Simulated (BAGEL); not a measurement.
# HF/def2-SVP (density fitting with qzvpp-jkfit) run of CH3NSSi (SMILES [H][Si]([H])([H])N=C=S)

Aim: the vertical ionisation energy of CH3NSSi at HF/def2-SVP (density fitting with qzvpp-jkfit), from 2 runs. 

The calculation is run with BAGEL 1.2.2.

7 further runs of the same task are left out: 5 that didn't finish, 2 set aside as unsound or not needed.

## (1) Starting point

The species is CH3NSSi (7 atoms), meant as a singlet with charge 0. As SMILES, `[H][Si]([H])([H])N=C=S`. The coordinates come from a GFN2-xTB relaxation.

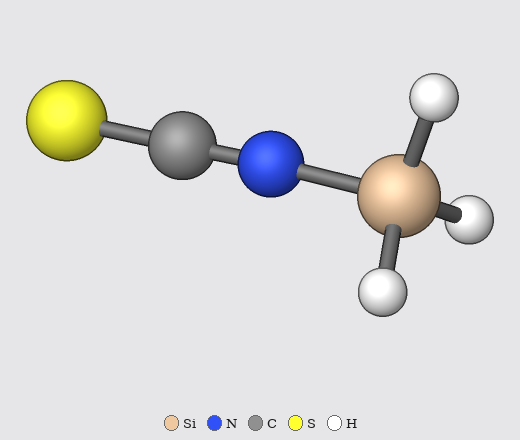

Viewed from a chosen angle; silicon light orange, nitrogen blue, carbon grey, sulfur yellow, hydrogen white.

## (2) The energy at HF/def2-SVP (density fitting with qzvpp-jkfit)

Input file job.json:

```json
{ "bagel": [

{
  "title": "molecule",
  "basis": "svp",
  "df_basis": "qzvpp-jkfit",
  "angstrom": true,
  "geometry": [
    { "atom": "Si", "xyz": [   -0.002120,   -0.002250,   -1.126530 ] },
    { "atom": "N", "xyz": [   -0.011450,    0.030840,    0.590010 ] },
    { "atom": "C", "xyz": [    0.002610,    0.008600,    1.777500 ] },
    { "atom": "S", "xyz": [    0.013190,   -0.011980,    3.329490 ] },
    { "atom": "H", "xyz": [    1.403140,   -0.007420,   -1.519630 ] },
    { "atom": "H", "xyz": [   -0.704610,    1.207660,   -1.541340 ] },
    { "atom": "H", "xyz": [   -0.700770,   -1.225460,   -1.509500 ] }
  ]
},
{ "title": "hf" },
{ "title": "print", "file": "orbitals.molden", "orbitals": true }

]}
```

Started as:

```bash
BAGEL_NUM_THREADS=1 BAGEL job.json > job.out
```

Output:

```text
* using 1 threads per process

  ===============================================================
  ===============================================================

  *** Geometry ***

  { "atom" : "Si", "xyz" : [     -0.004006,     -0.004252,     -2.128833 ] },
  { "atom" : "N", "xyz" : [     -0.021637,      0.058279,      1.114957 ] },
  { "atom" : "C", "xyz" : [      0.004932,      0.016252,      3.358988 ] },
  { "atom" : "S", "xyz" : [      0.024925,     -0.022639,      6.291824 ] },
  { "atom" : "H", "xyz" : [      2.651550,     -0.014022,     -2.871685 ] },
  { "atom" : "H", "xyz" : [     -1.331520,      2.282147,     -2.912710 ] },
  { "atom" : "H", "xyz" : [     -1.324263,     -2.315784,     -2.852542 ] },

  Number of auxiliary basis functions:      462

  Since a DF basis is specified, we compute 2- and 3-index integrals:
    o Being stored without compression. Storage requirement is 0.023 GB

  Number of basis functions:       79
  Number of electrons      :       46

    * METHOD: MOLECULE                             0.17

  *** RHF ***

  === Nuclear Repulsion ===
   173.1284137341

      * DIIS with orbital gradients will be used.

  === RHF iteration (svp) ===
      0       -780.15832198          0.01290213           0.06
      1       -780.22194678          0.00946384           0.06
      2       -780.25795945          0.00161429           0.06
      3       -780.25973264          0.00041622           0.06
      4       -780.25983099          0.00006747           0.06
      5       -780.25983561          0.00002924           0.06
      6       -780.25983619          0.00001508           0.06
      7       -780.25983642          0.00000256           0.06
      8       -780.25983643          0.00000059           0.06
      9       -780.25983643          0.00000036           0.06
     10       -780.25983643          0.00000007           0.06
     11       -780.25983643          0.00000002           0.06
     12       -780.25983643          0.00000001           0.06
     13       -780.25983643          0.00000001           0.06
    * SCF iteration converged.

    * Permanent dipole moment:
           (   -0.004415,     0.014299,     1.119335) a.u.

    * METHOD: HF                                   1.00

    * METHOD: PRINT                                0.01

  ===============================================================
```

It took 1.4 s on 1 thread of Arm Neoverse V2, shared host; peak memory 0.11 GiB.

## (3) The doublet cation, same level

Input file job.json:

```json
{ "bagel": [

{
  "title": "molecule",
  "basis": "svp",
  "df_basis": "qzvpp-jkfit",
  "angstrom": "true",
  "geometry": [
    { "atom": "Si", "xyz": [      -0.002120,      -0.002250,      -1.126530 ] },
    { "atom": "N", "xyz": [      -0.011450,       0.030840,       0.590010 ] },
    { "atom": "C", "xyz": [       0.002610,       0.008600,       1.777500 ] },
    { "atom": "S", "xyz": [       0.013190,      -0.011980,       3.329490 ] },
    { "atom": "H", "xyz": [       1.403140,      -0.007420,      -1.519630 ] },
    { "atom": "H", "xyz": [      -0.704610,       1.207660,      -1.541340 ] },
    { "atom": "H", "xyz": [      -0.700770,      -1.225460,      -1.509500 ] }
  ]
},

{ "title": "uhf", "charge": 1, "nopen": 1 },

{ "title": "print", "file": "orbitals.molden", "orbitals": "true" }

]}
```

Started as:

```bash
BAGEL_NUM_THREADS=1 BAGEL job.json > job.out
```

Output:

```text
* using 1 threads per process

  ===============================================================
  ===============================================================

  *** Geometry ***

  { "atom" : "Si", "xyz" : [     -0.004006,     -0.004252,     -2.128833 ] },
  { "atom" : "N", "xyz" : [     -0.021637,      0.058279,      1.114957 ] },
  { "atom" : "C", "xyz" : [      0.004932,      0.016252,      3.358988 ] },
  { "atom" : "S", "xyz" : [      0.024925,     -0.022639,      6.291824 ] },
  { "atom" : "H", "xyz" : [      2.651550,     -0.014022,     -2.871685 ] },
  { "atom" : "H", "xyz" : [     -1.331520,      2.282147,     -2.912710 ] },
  { "atom" : "H", "xyz" : [     -1.324263,     -2.315784,     -2.852542 ] },

  Number of auxiliary basis functions:      462

  Since a DF basis is specified, we compute 2- and 3-index integrals:
    o Being stored without compression. Storage requirement is 0.023 GB

  Number of basis functions:       79
  Number of electrons      :       46

    * METHOD: MOLECULE                             0.17

  *** Open-shell HF ***

  === Nuclear Repulsion ===
   173.1284137341

      * DIIS with orbital gradients will be used.

  === UHF iteration (svp) ===
      0       -779.81189157          0.02546960           0.12
      1       -779.89408399          0.01890653           0.12
      2       -779.91267525          0.01567113           0.12
      3       -779.94154214          0.00165296           0.12
      4       -779.94488362          0.00054800           0.12
      5       -779.94580786          0.00027818           0.12
      6       -779.94630330          0.00020278           0.12
      7       -779.94660230          0.00018900           0.12
      8       -779.94705227          0.00011579           0.12
      9       -779.94718243          0.00003817           0.12
[... 42 lines of this table left out ...]
     52       -779.94719497          0.00000022           0.12
     53       -779.94719497          0.00000001           0.12
     54       -779.94719497          0.00000003           0.12
     55       -779.94719497          0.00000000           0.12
    * SCF iteration converged.

    * S^2 (UHF) is 0.9188

    * Permanent dipole moment:
           (    0.000912,    -0.014067,    -0.431340) a.u.

    * METHOD: UHF                                  6.96

    * METHOD: PRINT                                0.01

  ===============================================================
```

Wall time 7.5 s (1 thread of Arm Neoverse V2, shared host); peak memory 0.11 GiB.

## (4) Outcome

Level: HF/def2-SVP (density fitting with qzvpp-jkfit).

| quantity | value |
| --- | --- |
| singlet CH3NSSi: total energy | -780.25984 Eh |
| singlet CH3NSSi: dipole moment | 2.85 D |
| singlet CH3NSSi: HOMO energy | -9.91 eV |
| singlet CH3NSSi: LUMO energy | 3.51 eV |
| singlet CH3NSSi: HOMO–LUMO gap | 13.42 eV |
| doublet cation: total energy | -779.94719 Eh |
| doublet cation: ⟨S²⟩ | 0.919 |
| vertical ionisation energy (to the doublet cation) | 8.507 eV |

In words: Removing an electron at fixed nuclei costs 8.51 eV (821 kJ/mol). −ε(HOMO) before ionisation, 9.91 eV, is 1.40 eV above this ionisation energy. ⟨S²⟩ (doublet cation) is 0.92 where a pure doublet has 0.75: the reference is spin-contaminated.
